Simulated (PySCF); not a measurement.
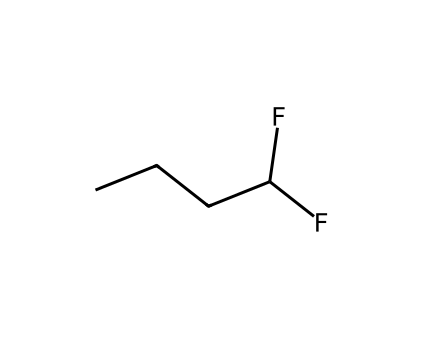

A structural formula.

Give its SMILES.

Answer. CCCC(F)F

Give the formula, hydrogens included.

Answer. C4H8F2.

An optimisation with PBE0-D3(BJ)/def2-SVP gave a structure of which point group?

Answer. C1. Other conformers may differ.

The parts below concern this one geometry. Atoms keep their numbers from picture to picture. Computed geometry: PBE0-D3(BJ)/def2-SVP optimisation. No frequency run is at hand to confirm it as a minimum.

### Geometry

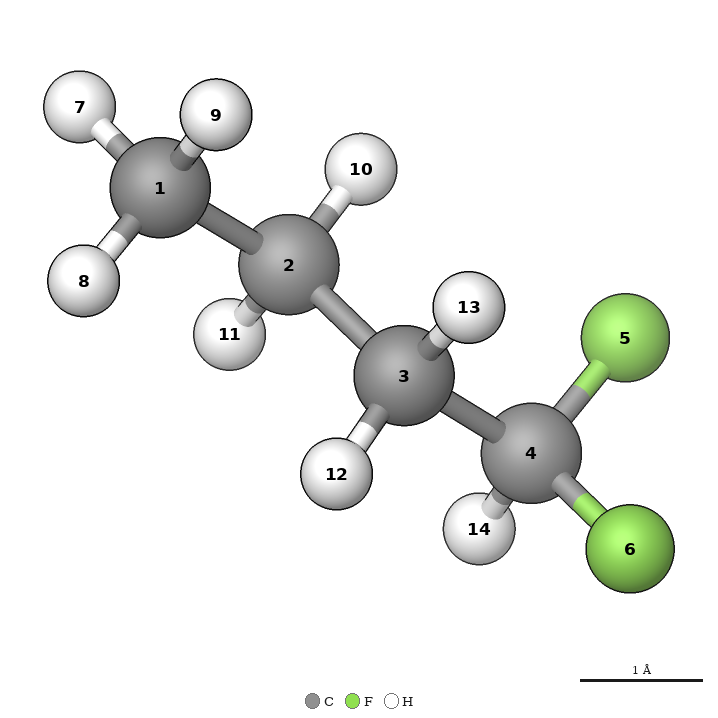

Atoms carry their numbers in the input. No frequency run is at hand to confirm it as a minimum.

What are the angles C1–C2–C3, C1–C2–H10, C2–C1–H7, C2–C1–H8, C2–C1–H9, C2–C3–C4, C3–C2–H11, C3–C4–F5, C4–C3–H12, C4–C3–H13, F5–C4–F6, F5–C4–H14?

| angle | degrees |
| --- | --- |
| C1–C2–C3 | 112.9 |
| C1–C2–H10 | 110.1 |
| C2–C1–H7 | 111.4 |
| C2–C1–H8 | 111.3 |
| C2–C1–H9 | 111.2 |
| C2–C3–C4 | 113.3 |
| C3–C2–H11 | 109.3 |
| C3–C4–F5 | 110.3 |
| C4–C3–H12 | 107.6 |
| C4–C3–H13 | 107.1 |
| F5–C4–F6 | 107.5 |
| F5–C4–H14 | 107.5 |

### Polarisability

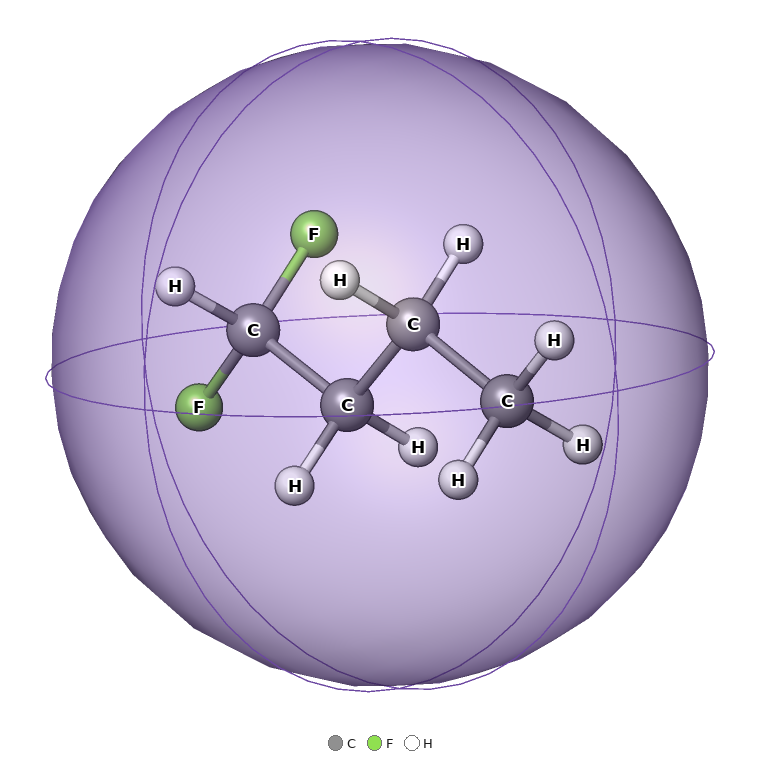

The ellipsoid shows the static dipole polarisability: its half-axes are proportional to the principal values. No frequency run is at hand to confirm it as a minimum. Method: ωB97X-D/def2-SVPD in chloroform (IEF-PCM) (PySCF 2.14.0).

How large and how anisotropic is the polarisability?

Answer. Principal values 59.3, 61.7, 67.6 bohr³; mean 62.9 bohr³ (9.32 Å³); anisotropy 7.4 bohr³, so the longest axis is 1.14 times the shortest.

### Excitation

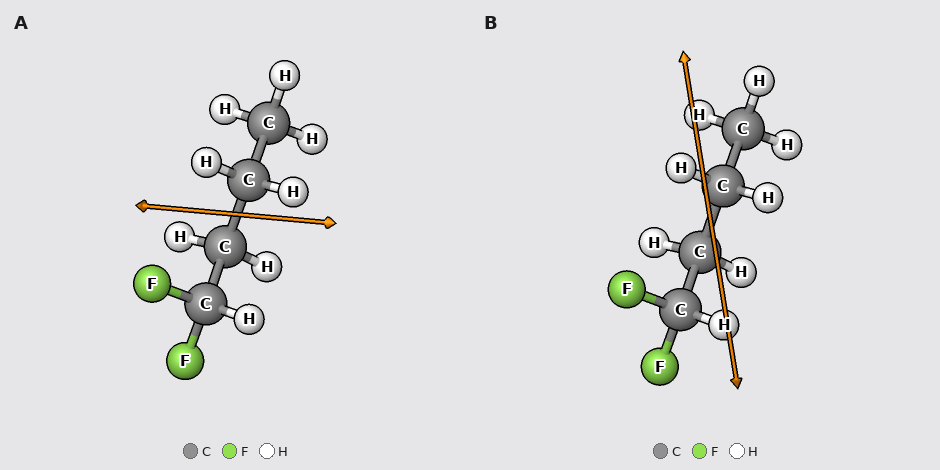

The double arrows show the directions of two transition dipoles from the ground state (lengths mean nothing). No frequency run is at hand to confirm it as a minimum. Properties computed with TDDFT ωB97X-D/def2-SVPD, vertical, IEF-PCM cyclohexane (non-equilibrium linear response), core orbitals frozen in the response (PySCF 2.14.0).

One belongs to singlet state 2 and one to singlet state 3. Which is which?

Answer. A: state 2, 9.57 eV (130 nm), oscillator strength 0.035, of mixed character, with the largest part HOMO → LUMO (weight 0.40).
B: state 3, 9.77 eV (127 nm), oscillator strength 0.028, mainly HOMO−2 → LUMO (weight 0.71).

### NMR shielding

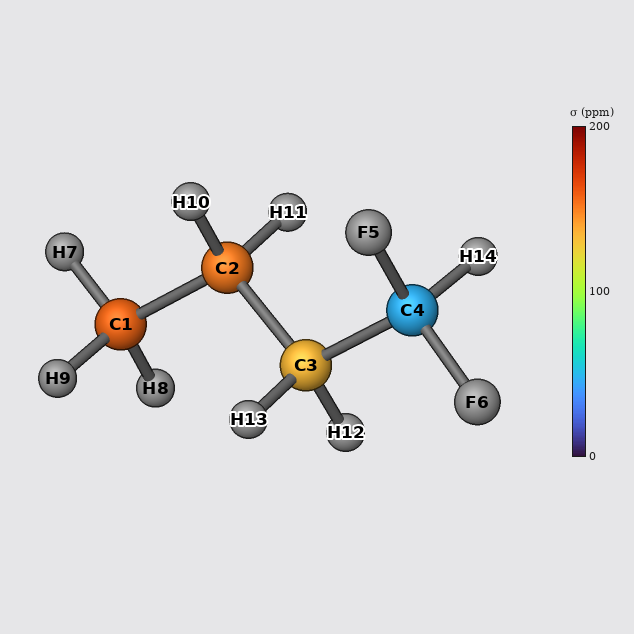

Atoms are coloured by their isotropic NMR shieldings (C only, the others grey). No frequency run is at hand to confirm it as a minimum. Level of theory: GIAO WP04/pcSseg-1 NMR shielding, non-relativistic, IEF-PCM chloroform (PySCF 2.14.0).

Give the isotropic NMR shieldings of the C atoms atom by atom.

```tsv
atom	σ (ppm)
C1	155.7
C2	150.6
C3	133.5
C4	47.6
```

Wall time of the runs with 14 atoms in the input: WP04/pcSseg-1 NMR shielding, 12 s; TDDFT wB97X-D/def2-SVPD (2 runs), 23 to 24 s each; PBE0-D3(BJ)/def2-SVP geometry optimisation, 37 s. They ran on one thread of Intel Xeon Platinum 8488C. The times give a sense of scale, and aren't a controlled comparison. The hosts were shared, so the times are rough.
